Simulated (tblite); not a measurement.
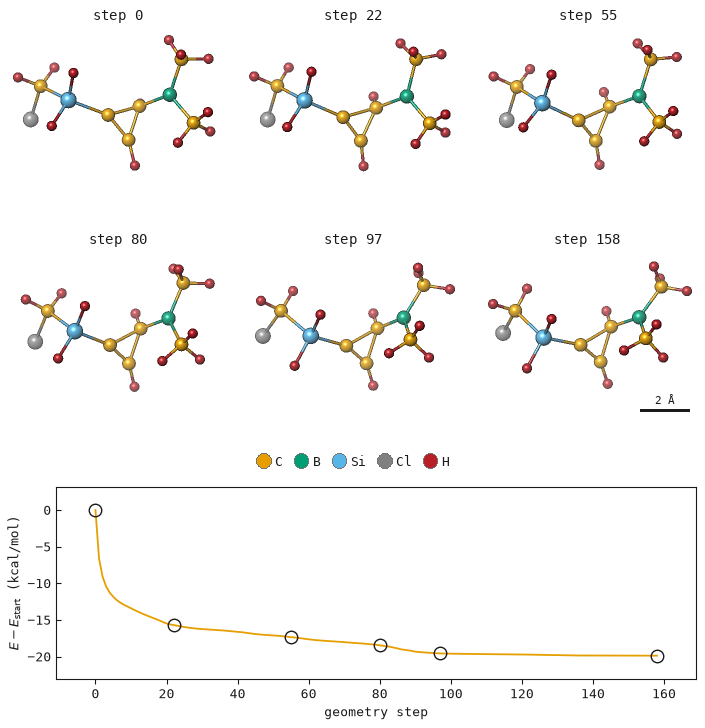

Frames of a relaxation of C6H12BClSi, marked on the history of the run. Style: ball-and-stick. Shown at a tilt.

Level of theory: GFN2-xTB geometry optimisation, gas phase in tblite 0.8.0. 

**What happens along the run?**

The energy falls by 19.9 kcal/mol in 158 geometry steps. The largest move after the best rigid fit is that of an H atom, 1.49 Å. Largest moves by element: H 1.49 Å, C 1.06 Å, Si 0.60 Å, Cl 0.44 Å, B 0.08 Å. Among the contacts that change: C–C 1.475 → 1.560 Å, C–H 1.145 → 1.088 Å, C–C 1.342 → 1.295 Å, C–Si 1.872 → 1.916 Å. Bond angles that change, for instance: B–C–C 111.6° → 121.4°, H–Si–H 105.7° → 112.7°, H–C–H 115.2° → 108.5°. Among other motions, torsion angles change about B–C by about 60°. Cost: 2.9 s on 1 thread of Arm Neoverse N1, on a shared host. From step 0 to 22: an H atom moves most (0.45 Å), energy −15.7 kcal/mol. From step 22 to 55: an H atom moves most (0.48 Å), energy −1.63 kcal/mol. From step 55 to 80: an H atom moves most (0.52 Å), energy −1.13 kcal/mol. From step 80 to 97: an H atom moves most (0.50 Å), energy −1.11 kcal/mol. From step 97 to 158: an H atom moves most (0.37 Å), energy −0.30 kcal/mol.

```json
{"step": "0", "E − E(0), kcal/mol": "0.00"}
{"step": "1", "E − E(0), kcal/mol": "-6.61"}
{"step": "2", "E − E(0), kcal/mol": "-9.10"}
{"step": "3", "E − E(0), kcal/mol": "-10.43"}
{"step": "4", "E − E(0), kcal/mol": "-11.27"}
{"step": "5", "E − E(0), kcal/mol": "-11.82"}
{"step": "6", "E − E(0), kcal/mol": "-12.29"}
{"step": "7", "E − E(0), kcal/mol": "-12.64"}
{"step": "8", "E − E(0), kcal/mol": "-12.92"}
{"step": "9", "E − E(0), kcal/mol": "-13.17"}
{"step": "10", "E − E(0), kcal/mol": "-13.41"}
{"step": "18", "E − E(0), kcal/mol": "-15.07"}
{"step": "26", "E − E(0), kcal/mol": "-16.04"}
{"step": "33", "E − E(0), kcal/mol": "-16.32"}
{"step": "41", "E − E(0), kcal/mol": "-16.66"}
{"step": "49", "E − E(0), kcal/mol": "-17.07"}
{"step": "57", "E − E(0), kcal/mol": "-17.44"}
{"step": "65", "E − E(0), kcal/mol": "-17.86"}
{"step": "72", "E − E(0), kcal/mol": "-18.11"}
{"step": "80", "E − E(0), kcal/mol": "-18.45"}
{"step": "88", "E − E(0), kcal/mol": "-19.15"}
{"step": "96", "E − E(0), kcal/mol": "-19.55"}
{"step": "103", "E − E(0), kcal/mol": "-19.62"}
{"step": "111", "E − E(0), kcal/mol": "-19.65"}
{"step": "119", "E − E(0), kcal/mol": "-19.70"}
{"step": "127", "E − E(0), kcal/mol": "-19.77"}
{"step": "135", "E − E(0), kcal/mol": "-19.84"}
{"step": "142", "E − E(0), kcal/mol": "-19.86"}
{"step": "150", "E − E(0), kcal/mol": "-19.86"}
{"step": "158", "E − E(0), kcal/mol": "-19.87"}
```
